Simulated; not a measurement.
# RbBi2As2: a trial structure relaxed, part 3 of 3

Where does RbBi2As2 go from the start given, ThCr2Si2 type (I4/mmm, No. 139)?

DFT PBE, scalar-relativistic, plane waves, PAW. Earlier steps stand in the parts before.

## Step 4: Relaxing cell and atoms

The input, input.yaml:

```yaml
crystal:
  lattice:
    - [-2.7189873267, 2.7189873267, 5.8404590583]
    - [2.7189873267, -2.7189873267, 5.8404590583]
    - [2.7189873267, 2.7189873267, -5.8404590583]
  atoms:
    - { symbol: Rb, position: [0.0, 0.0, 0.0] }
    - { symbol: Bi, position: [0.25, 0.75, 0.5] }
    - { symbol: Bi, position: [0.75, 0.25, 0.5] }
    - { symbol: As, position: [0.6482590862, 0.6482590862, 0.0] }
    - { symbol: As, position: [0.3517409138, 0.3517409138, 0.0] }
basis:
  ecutwfc: 420
kpoints:
  mp_grid: { grid: [10, 10, 10] }
hamiltonian:
  xc: pbe
scf:
  occupations: { method: gaussian, width: 0.1 }
output:
  forces: true
  stress: true
  eigenvalues: true
relax:
  adjacent_minimum: "off"
  f_tol: 0.01
  max_steps: 80
  cell: { stress_tol: 0.05 }
```

Launch:

```sh
dft run input.yaml --threads 1 --pin off --max-ram 2560MiB --backend cpu --events-out ev --progress --plain --runs-dir out
```

The log of the run:

```text
Warning: RAYON_NUM_THREADS=1 ignored (pool sized by the plan → 1); use --threads N
Engine: dft, aarch64-unknown-linux-gnu
Pseudopotentials: kind: paw
Pseudopotential: Rb, paw, valence charge 9, recommended cutoff 420 eV (normal), Rb.paw
Pseudopotential: Bi, paw, valence charge 15, recommended cutoff 420 eV (normal), Bi.paw
Pseudopotential: As, paw, valence charge 15, recommended cutoff 420 eV (normal), As.paw
Functional definition: PBE
  parameter kappa = 0.804
  parameter beta = 0.06672455060314922
  exchange = pbe_x(kappa = kappa, mu = beta*pi^2/3)
  correlation = pbe_c(beta = beta)
Crystal: 5 atoms, lattice volume = 172.712 Å³
Basis set: ecut = 420 eV, 3403 PW (Γ), exchange–correlation on 96×96×96 points (8 copies of the dense FFT grid, shifted against one another)
Bands: 42, of which v1, the nominal top of the filled ones, is band 35 counted from 1 (34 counted from 0)
Symmetry: 16 space group operations
Space group: I4/mmm (ITA 139), of the structure as read, at distance tolerance 5.6e-5 Å
k-points: 102 of 1000
Non-local potential: Rb, projectors of the file, l = 0: 3, l = 1: 2, l = 2: 2
Non-local potential: Bi, projectors of the file, l = 0: 2, l = 1: 2, l = 2: 2, l = 3: 2
Non-local potential: As, projectors of the file, l = 0: 2, l = 1: 2, l = 2: 3, l = 3: 1
PAW form: soft (Blöchl's): semilocal exchange-correlation on the pseudo side does not see the compensation charge
PAW one-centre angular grid: Rb, 110 points (default); XC on 64 Gauss nodes
PAW one-centre angular grid: Bi, 590 points (default); XC on 64 Gauss nodes
PAW one-centre angular grid: As, 590 points (default); XC on 64 Gauss nodes
Initial density: superposition of atomic densities (neutral atoms: chi_scale 0, normalization atom), corrected by the library's trained network
Initial wavefunctions: pseudopotential atomic-orbital guess
Functional: x = pbe(κ = 0.804, μ = 0.2195149727645171), c = pbe(β = 0.06672455060314922)
SCF iter   1: F=—  HF=-37773.106716 eV  |F-HF|=—  |Δ(HF+E_count)|=         —  Δρ=1.99e-3  dr2=1.15e-2  ethr=1.77e-3  ⟨swp⟩=8.1  Hψ=18136  notcnv=0
preconditioner: auto → LDOS  [metal: Δε(μ)=0.012 eV  Ē_g=9.484 eV  σ=0.100 eV  W_gap=0.07  n_scr=36 (ndim 8)  ℏωp=14.7 eV  f_vac=0.067  D(μ)=2.54/eV (n_scr^D=10)  β→1.0]
SCF iter   2: F=—  HF=-37773.103093 eV  |F-HF|=—  |Δ(HF+E_count)|=   3.62e-3  Δρ=9.75e-4  dr2=2.02e-3  ethr=1.66e-5  ⟨swp⟩=2.0  Hψ=7832  notcnv=0  defer=2
SCF iter   3: F=—  HF=-37773.102657 eV  |F-HF|=—  |Δ(HF+E_count)|=   4.36e-4  Δρ=2.36e-4  dr2=2.14e-4  ethr=2.93e-6  ⟨swp⟩=2.0  Hψ=7031  notcnv=0  defer=2
SCF iter   4: F=—  HF=-37773.102615 eV  |F-HF|=—  |Δ(HF+E_count)|=   4.24e-5  Δρ=5.31e-5  dr2=4.94e-6  ethr=3.10e-7  ⟨swp⟩=2.0  Hψ=4983  notcnv=0  defer=2
SCF iter   5: F=—  HF=-37773.102548 eV  |F-HF|=—  |Δ(HF+E_count)|=   6.67e-5  Δρ=1.54e-5  dr2=8.05e-7  ethr=7.16e-9  ⟨swp⟩=2.0  Hψ=6530  notcnv=0  defer=2
SCF iter   6: F=-37773.102548 eV  HF=-37773.102548 eV  |F-HF|=1.21e-8  |Δ(HF+E_count)|=   1.33e-7  Δρ=3.69e-6  dr2=1.82e-8  ethr=1.45e-10  ⟨swp⟩=8.7  Hψ=21663  notcnv=0
SCF 1 converged in 6 iterations: F = -37773.102548 eV  dr2 = 1.82e-8
relax step   1: F+E_penalty+E_count = -37773.10254815 eV  Δ(F+E_penalty+E_count) = +0.000e0 eV  max|allowed force component| = 1.271e-1 eV/Å  Δτ_max = 0.0000 Å  P = +0.165 GPa  Ω = 172.712 Å³  (6 SCF iters, dr2 threshold 1.00e-7 eV, accepted)
Crystal: 5 atoms, lattice volume = 172.973 Å³
Basis set: ecut = 420 eV, 3387 PW (Γ), exchange–correlation on 96×96×96 points (8 copies of the dense FFT grid, shifted against one another)
Initial density: handed on by an earlier stage of this run
Initial wavefunctions: those handed on with the density
iter 1 solved again at ethr=2.65e-6 eV; its pass at ethr=3.10e-3 eV (dr2=1.83e-3 eV) is discarded
SCF iter   1: F=—  HF=-37773.111610 eV  |F-HF|=—  |Δ(HF+E_count)|=         —  Δρ=1.16e-3  dr2=1.72e-3  ethr=2.65e-6  ⟨swp⟩=2.6  Hψ=21957  notcnv=0
preconditioner: auto → LDOS  [metal: Δε(μ)=0.020 eV  Ē_g=9.454 eV  σ=0.100 eV  W_gap=0.11  n_scr=36 (ndim 8)  ℏωp=14.7 eV  f_vac=0.066  D(μ)=2.24/eV (n_scr^D=10)  β→1.0]
SCF iter   2: F=—  HF=-37773.111523 eV  |F-HF|=—  |Δ(HF+E_count)|=   8.73e-5  Δρ=5.23e-4  dr2=1.16e-3  ethr=2.49e-6  ⟨swp⟩=2.0  Hψ=7824  notcnv=0
SCF iter   3: F=—  HF=-37773.111220 eV  |F-HF|=—  |Δ(HF+E_count)|=   3.03e-4  Δρ=1.32e-4  dr2=4.90e-5  ethr=1.68e-6  ⟨swp⟩=2.0  Hψ=5256  notcnv=0
SCF iter   4: F=—  HF=-37773.111137 eV  |F-HF|=—  |Δ(HF+E_count)|=   8.37e-5  Δρ=2.64e-5  dr2=1.33e-6  ethr=7.11e-8  ⟨swp⟩=2.0  Hψ=5182  notcnv=0
SCF iter   5: F=-37773.111137 eV  HF=-37773.111137 eV  |F-HF|=1.67e-7  |Δ(HF+E_count)|=   5.71e-7  Δρ=5.70e-6  dr2=7.19e-8  ethr=7.25e-10  ⟨swp⟩=7.1  Hψ=19417  notcnv=0
SCF 2 converged in 5 iterations: F = -37773.111137 eV  dr2 = 7.19e-8
relax step   2: F+E_penalty+E_count = -37773.11113703 eV  Δ(F+E_penalty+E_count) = -8.589e-3 eV  max|allowed force component| = 2.851e-2 eV/Å  Δτ_max = 0.0348 Å  P = +0.016 GPa  Ω = 172.973 Å³  energy of the carried Pulay correction = -2.976e-5 eV  (5 SCF iters, dr2 threshold 5.00e-7 eV, accepted)
Crystal: 5 atoms, lattice volume = 172.817 Å³
Basis set: ecut = 420 eV, 3363 PW (Γ), exchange–correlation on 96×96×96 points (8 copies of the dense FFT grid, shifted against one another)
iter 1 solved again at ethr=2.09e-6 eV; its pass at ethr=3.10e-3 eV (dr2=1.44e-3 eV) is discarded
SCF iter   1: F=—  HF=-37773.114040 eV  |F-HF|=—  |Δ(HF+E_count)|=         —  Δρ=8.02e-4  dr2=1.36e-3  ethr=2.09e-6  ⟨swp⟩=2.0  Hψ=23582  notcnv=0
preconditioner: auto → LDOS  [metal: Δε(μ)=0.013 eV  Ē_g=9.453 eV  σ=0.100 eV  W_gap=0.07  n_scr=36 (ndim 8)  ℏωp=14.7 eV  f_vac=0.064  D(μ)=2.07/eV (n_scr^D=10)  β→1.0]
SCF iter   2: F=—  HF=-37773.113792 eV  |F-HF|=—  |Δ(HF+E_count)|=   2.49e-4  Δρ=1.88e-4  dr2=6.52e-5  ethr=1.98e-6  ⟨swp⟩=2.0  Hψ=5294  notcnv=0
SCF iter   3: F=—  HF=-37773.113720 eV  |F-HF|=—  |Δ(HF+E_count)|=   7.16e-5  Δρ=8.91e-5  dr2=3.56e-5  ethr=9.45e-8  ⟨swp⟩=2.0  Hψ=7768  notcnv=0
SCF iter   4: F=—  HF=-37773.113711 eV  |F-HF|=—  |Δ(HF+E_count)|=   9.01e-6  Δρ=1.59e-5  dr2=7.46e-7  ethr=5.16e-8  ⟨swp⟩=2.0  Hψ=5117  notcnv=0
SCF iter   5: F=-37773.113712 eV  HF=-37773.113712 eV  |F-HF|=7.61e-9  |Δ(HF+E_count)|=   2.15e-7  Δρ=3.58e-6  dr2=1.96e-8  ethr=2.85e-10  ⟨swp⟩=7.1  Hψ=19267  notcnv=0
SCF 3 converged in 5 iterations: F = -37773.113712 eV  dr2 = 1.96e-8
relax step   3: F+E_penalty+E_count = -37773.11371152 eV  Δ(F+E_penalty+E_count) = -2.574e-3 eV  max|allowed force component| = 3.025e-2 eV/Å  Δτ_max = 0.0210 Å  P = +0.096 GPa  Ω = 172.817 Å³  energy of the carried Pulay correction = -1.195e-5 eV  (5 SCF iters, dr2 threshold 1.96e-7 eV, accepted)
[... 9 lines left out ...]
relax step   4: F+E_penalty+E_count = -37773.11486984 eV  Δ(F+E_penalty+E_count) = -1.158e-3 eV  max|allowed force component| = 3.219e-2 eV/Å  Δτ_max = 0.0048 Å  P = +0.012 GPa  Ω = 173.787 Å³  energy of the carried Pulay correction = -1.220e-4 eV  (5 SCF iters, dr2 threshold 9.07e-8 eV, accepted)
[... 11 lines left out ...]
relax step   5: F+E_penalty+E_count = -37773.11816669 eV  Δ(F+E_penalty+E_count) = -3.297e-3 eV  max|allowed force component| = 2.075e-3 eV/Å  Δτ_max = 0.0237 Å  P = -0.020 GPa  Ω = 176.783 Å³  energy of the carried Pulay correction = -4.577e-4 eV  (6 SCF iters, dr2 threshold 6.48e-8 eV, accepted)
[... 11 lines left out ...]
relax step   6: F+E_penalty+E_count = -37773.11922886 eV  Δ(F+E_penalty+E_count) = -1.062e-3 eV  max|allowed force component| = 1.209e-2 eV/Å  Δτ_max = 0.0158 Å  P = +0.025 GPa  Ω = 179.992 Å³  energy of the carried Pulay correction = -8.111e-4 eV  (6 SCF iters, dr2 threshold 1.36e-8 eV, accepted)
[... 10 lines left out ...]
relax step   7: F+E_penalty+E_count = -37773.11945964 eV  Δ(F+E_penalty+E_count) = -2.308e-4 eV  max|allowed force component| = 7.748e-4 eV/Å  Δτ_max = 0.0064 Å  P = -0.008 GPa  Ω = 179.214 Å³  energy of the carried Pulay correction = -7.260e-4 eV  (6 SCF iters, dr2 threshold 9.14e-9 eV, accepted)
Basis set: ecut = 420 eV, 3509 PW (Γ), exchange–correlation on 100×100×100 points (8 copies of the dense FFT grid, shifted against one another)
Initial wavefunctions: pseudopotential atomic-orbital guess (no wavefunctions were taken with the density)
iter 1 solved again at ethr=2.26e-7 eV; its pass at ethr=3.10e-3 eV (dr2=1.56e-4 eV) is discarded
SCF iter   1: F=—  HF=-37773.111187 eV  |F-HF|=—  |Δ(HF+E_count)|=         —  Δρ=3.86e-4  dr2=1.57e-5  ethr=2.26e-7  ⟨swp⟩=3.1  Hψ=29420  notcnv=0
preconditioner: auto → LDOS  [metal: Δε(μ)=0.017 eV  Ē_g=9.438 eV  σ=0.100 eV  W_gap=0.10  n_scr=32 (ndim 8)  ℏωp=14.4 eV  f_vac=0.081  D(μ)=1.99/eV (n_scr^D=10)  β→1.0]
SCF iter   2: F=—  HF=-37773.120578 eV  |F-HF|=—  |Δ(HF+E_count)|=   9.39e-3  Δρ=3.09e-5  dr2=1.03e-5  ethr=2.27e-8  ⟨swp⟩=2.7  Hψ=6995  notcnv=0
SCF iter   3: F=—  HF=-37773.120539 eV  |F-HF|=—  |Δ(HF+E_count)|=   3.82e-5  Δρ=2.66e-5  dr2=1.23e-6  ethr=1.49e-8  ⟨swp⟩=2.0  Hψ=4964  notcnv=0
SCF iter   4: F=—  HF=-37773.120506 eV  |F-HF|=—  |Δ(HF+E_count)|=   3.30e-5  Δρ=7.11e-6  dr2=2.97e-7  ethr=1.78e-9  ⟨swp⟩=2.0  Hψ=5592  notcnv=0
SCF iter   5: F=—  HF=-37773.120507 eV  |F-HF|=—  |Δ(HF+E_count)|=   9.14e-7  Δρ=8.61e-7  dr2=2.52e-9  ethr=4.30e-10  ⟨swp⟩=2.0  Hψ=5341  notcnv=0
SCF iter   6: F=—  HF=-37773.120507 eV  |F-HF|=—  |Δ(HF+E_count)|=   4.29e-9  Δρ=2.61e-7  dr2=1.16e-10  ethr=3.65e-12  ⟨swp⟩=2.0  Hψ=6855  notcnv=0
SCF iter   7: F=-37773.120507 eV  HF=-37773.120507 eV  |F-HF|=2.18e-11  |Δ(HF+E_count)|=  1.53e-10  Δρ=6.76e-8  dr2=1.91e-11  ethr=1.00e-12  ⟨swp⟩=6.1  Hψ=17890  notcnv=0
SCF 8 converged in 7 iterations: F = -37773.120507 eV  dr2 = 1.91e-11
relax step   8: F+E_penalty+E_count = -37773.12050736 eV  Δ(F+E_penalty+E_count) = -1.048e-3 eV  max|allowed force component| = 5.873e-4 eV/Å  Δτ_max = 0.0000 Å  P = -0.001 GPa  Ω = 179.214 Å³  stress off target by 2.01e-2 GPa  SCF on the basis re-selected at this cell (its energy is not comparable with the rows above)  (7 SCF iters)
basis re-selected at this cell: Δ(F+E_penalty+E_count) = -1.048e-3 eV, ΔP = +0.006 GPa vs the last step (what re-selecting the basis moved, of the pressure what is left beyond the Pulay correction that the steps carried, after the strain that the cell walked since its last selection, with what the two solves' SCF thresholds leave and, on support functions, any second-order correction that the steps lacked; it is no measure of the basis error at this ecutwfc). The dense FFT grid was sized anew with the basis: this SCF ran on 50×50×50 points, the steps before it on 48×48×48, so part of this shift can come from that change (see relax.cell in the input reference). This SCF's stress stands 2.01e-2 GPa from its target on what of the cell is left free (relax.cell.stress_tol is 5.00e-2 GPa) and its largest allowed force component is 5.87e-4 eV/Å (relax.f_tol is 1.00e-2 eV/Å): within both
SCF converged after 7 iterations
Free energy (F): -37773.120507 eV
Harris-Foulkes:  -37773.120507 eV  (|F-HF|=2.18e-11)
Internal energy: -37773.110573 eV  (E = F + TS)
E sigma→0 (E₀):  -37773.115540 eV
Entropy (-TS):   -0.009935 eV (-1.987 meV/atom)
Fermi energy:    7.363620 eV
--- Per-component energies (eV) ---
  E_band       = -908.967021
  E_kinetic    = 999.893439
  E_local      = -8733.569561  (includes V_loc(G=0)·N_el)
  E_nonlocal   = -49.486627
  E_hartree    = 3799.090001
  E_xc         = -590.774156
  E_vxc        = -582.477251  (∫ρ·V_xc dr)
  E_paw        = -27612.333513  (= ΣΔE_a)
  E_vpaw       = -141.506530  (= ΣTr[D̂ρ^β])
  E_aug_tail   = -0.000851  (compensation charges beyond the density's cutoff)
  E_ewald      = -5585.929305
  E_smearing   = -0.009935  (= −TS)
  E_closure    = 0.000000  (closes the sum)
  Σ components = -37773.120507   (vs F -37773.120507, Δ=0.00e0)
--- Forces (eV/Å), atoms counted from 1 ---
  atom   1  Rb     0.00000000     0.00000000    -0.00000000
  atom   2  Bi    -0.00000000    -0.00000000     0.00000000
  atom   3  Bi     0.00000000    -0.00000000    -0.00000000
  atom   4  As     0.00000000    -0.00000000    -0.00058734
  atom   5  As    -0.00000000     0.00000000     0.00058734
  max |Σ_I F_I| component: 2.17e-18 eV/Å
--- Stress (GPa, compression-positive) ---
       -0.012036      -0.000000       0.000000
       -0.000000      -0.012036      -0.000000
        0.000000       0.000000       0.020109
  P = ⅓ Tr σ = -0.0013 GPa (-0.013 kbar)
--- Band table (eV; the first three rows and the last of 102) ---
  k-point 0: bands = ["-28.3019", "-28.3018", "-28.2999", "-28.2997", "-28.2721", "-28.2721", "-28.2719", "-28.2719", "-28.2601", "-28.2587", "-20.6084", "-15.7008", "-15.6909", "-15.6338", "-15.6082", "-15.6082", "-15.5978", "-15.5929", "-15.5884", "-15.5884", "-15.5516", "-5.7380", "-4.7313", "-4.6855", "-4.6855", "-2.8764", "-2.6906", "-0.7076", "2.8064", "2.8064", "5.0879", "5.0879", "5.6718", "5.7071", "6.5829", "7.7659", "9.4863", "9.4863", "9.9760", "10.6099", "10.6099", "11.5320"]
  k-point 1: bands = ["-28.3019", "-28.3018", "-28.2999", "-28.2997", "-28.2722", "-28.2721", "-28.2719", "-28.2719", "-28.2601", "-28.2587", "-20.6083", "-15.6962", "-15.6877", "-15.6361", "-15.6087", "-15.6060", "-15.6031", "-15.5908", "-15.5906", "-15.5881", "-15.5532", "-5.6513", "-4.7288", "-4.6884", "-4.6810", "-2.9137", "-2.8237", "-0.8639", "2.8496", "3.1529", "4.7839", "4.9232", "5.9325", "6.0296", "6.7726", "7.5120", "8.6274", "9.6789", "10.5766", "10.5846", "10.7165", "11.9366"]
  k-point 2: bands = ["-28.3018", "-28.3018", "-28.2999", "-28.2997", "-28.2722", "-28.2722", "-28.2719", "-28.2719", "-28.2602", "-28.2587", "-20.6080", "-15.6847", "-15.6793", "-15.6419", "-15.6180", "-15.6100", "-15.6002", "-15.5969", "-15.5873", "-15.5840", "-15.5563", "-5.3981", "-4.7238", "-4.6961", "-4.6624", "-3.1251", "-3.0061", "-1.3128", "2.9980", "4.0791", "4.4013", "4.5927", "6.4803", "6.5450", "6.8798", "7.2232", "7.9377", "10.1408", "10.4490", "10.4995", "11.2931", "12.1158"]
  k-point 101: bands = ["-28.3019", "-28.3018", "-28.2999", "-28.2997", "-28.2723", "-28.2723", "-28.2718", "-28.2718", "-28.2602", "-28.2586", "-20.6084", "-15.7008", "-15.6909", "-15.6338", "-15.6082", "-15.6082", "-15.5978", "-15.5928", "-15.5884", "-15.5884", "-15.5517", "-5.7746", "-4.6879", "-4.6879", "-4.5961", "-3.1500", "-2.6988", "-0.3654", "2.7835", "2.7835", "4.7104", "5.2764", "5.2764", "6.4661", "7.0111", "7.4097", "9.4140", "9.4140", "9.8608", "9.8608", "10.7520", "10.8265"]
--- Relaxed structure (7 steps of the walk, 7 accepted, 1 SCFs on fresh bases) ---
  F+E_penalty+E_count = -37773.12050736 eV   max|allowed force component| = 5.873e-4 eV/Å   (the final SCF, on the basis selected at the relaxed cell)
  cell:  # Å, volume = 179.2142 Å³
    - [-2.675407228995291, 2.675407228995291, 6.259400622161116]
    - [2.675407228995291, -2.675407228995291, 6.259400622161116]
    - [2.675407228995291, 2.675407228995291, -6.259400622161116]
  atoms:
    - { symbol: Rb, position: [1.4850917185281527e-20, 1.4850917185281247e-20, -1.6465817109009904e-34] }
    - { symbol: Bi, position: [0.2500000000000001, 0.75, 0.5] }
    - { symbol: Bi, position: [0.75, 0.2500000000000001, 0.5] }
    - { symbol: As, position: [0.6467325589335227, 0.6467325589335227, 3.0046328484624677e-34] }
    - { symbol: As, position: [0.35326744106647745, 0.35326744106647745, 2.449041611143398e-34] }
```

Run time: 5.5 min. Hardware: 1 thread of Arm Neoverse V2, shared host; peak memory 0.83 GiB.

Relaxation path:

| step | energy from step 1 (eV/cell) | largest force component (eV/Å) | pressure (GPa) | volume (Å³) |
| --- | --- | --- | --- | --- |
| 1 | 0.0000 | 0.1271 | 0.17 | 172.71 |
| 2 | -0.0086 | 0.0285 | 0.02 | 172.97 |
| 3 | -0.0112 | 0.0302 | 0.10 | 172.82 |
| 4 | -0.0123 | 0.0322 | 0.01 | 173.79 |
| 5 | -0.0156 | 0.0021 | -0.02 | 176.78 |
| 6 | -0.0167 | 0.0121 | 0.02 | 179.99 |
| 7 | -0.0169 | 0.0008 | -0.01 | 179.21 |
| 8 | -0.0180 | 0.0006 | 0.00 | 179.21 |

Step 1 is the start. Step 8 repeats the geometry before it on a plane-wave basis chosen anew for that cell, so its energy need not be comparable with the rows above.

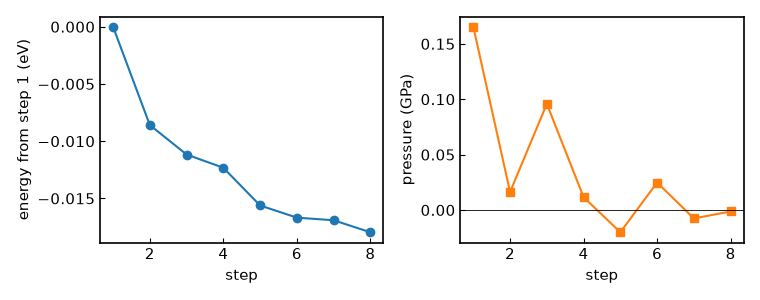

Energy and pressure along the relaxation.

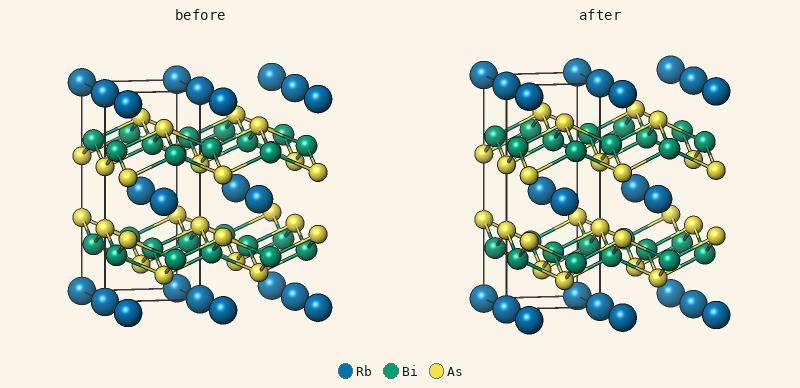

The structure before (left) and after (right) the relaxation, drawn at the same scale.

Lengths and angles in the start's conventional setting:

|  | before | after | change |
| --- | --- | --- | --- |
| a (Å) | 5.438 | 5.351 | -1.6 % |
| b (Å) | 5.438 | 5.351 | -1.6 % |
| c (Å) | 11.681 | 12.519 | +7.2 % |
| volume (Å³/atom) | 34.54 | 35.84 | +3.8 % |
| shortest distance (Å) | 2.967 | 2.971 | +0.1 % |
| space group (0.01 Å) | I4/mmm | I4/mmm | same |

The run keeps the 16 symmetry operations of the start, so it could not have lowered the symmetry.

## Step 5: Results

The summary covers parts 1 to 3. Changes of volume or cell count from the first structure of part 1.

Formation energies count from the elements, computed with the same settings in runs not shown here.

| quantity | value |
| --- | --- |
| cell (conventional) | a = 5.351 Å, b = 5.351 Å, c = 12.519 Å, α = 90.00°, β = 90.00°, γ = 90.00° |
| space group | I4/mmm (No. 139) |
| volume | 35.84 Å³/atom |
| gap on the mesh | none (metal) |
| formation energy from the elements | -0.079 eV/atom |

What this shows: The space group stayed I4/mmm, and from the first guess the volume went from 28.25 to 35.84 Å³/atom. With -0.08 eV/atom it lies under the elements, which doesn't yet make it stable against other compounds of them. Spin-orbit coupling is left out for Bi.
